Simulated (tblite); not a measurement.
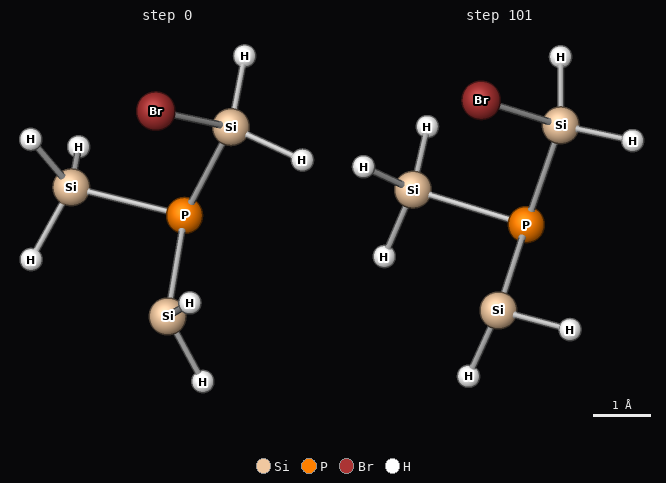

The structure of Si₃PH₇Br (multiplicity 2) before (left) and after (right) a relaxation, at one scale.

A ball-and-stick model, seen from a free direction.

Computed with tblite 0.8.0, GFN2-xTB geometry optimisation, gas phase. 

Summarise the run.

The largest move after the best rigid fit is that of an H atom, 1.21 Å. By element the largest moves are H 1.21 Å, Br 0.35 Å, Si 0.32 Å, P 0.24 Å. Near-neighbour distances that change, for instance: Br–Si 2.284 → 2.214 Å, P–Si 2.189 → 2.230 Å, H–Si 1.442 → 1.468 Å, H–Si 1.482 → 1.458 Å. Bond angles that change, for instance: Si–P–Si 112.6° → 102.4°, Br–Si–H 111.4° → 104.5°, P–Si–H 112.8° → 106.3°. Among other motions, groups turn about P–Si by about 55°, P–Si by about 30°. Over 101 geometry steps the energy falls by 0.240 eV.

The GFN2-xTB geometry optimisation behind this (12 atoms in its input) took 0.71 s of wall time on one thread of Arm Neoverse V2, with a peak memory of 0.18 GiB. The host was shared with other jobs.
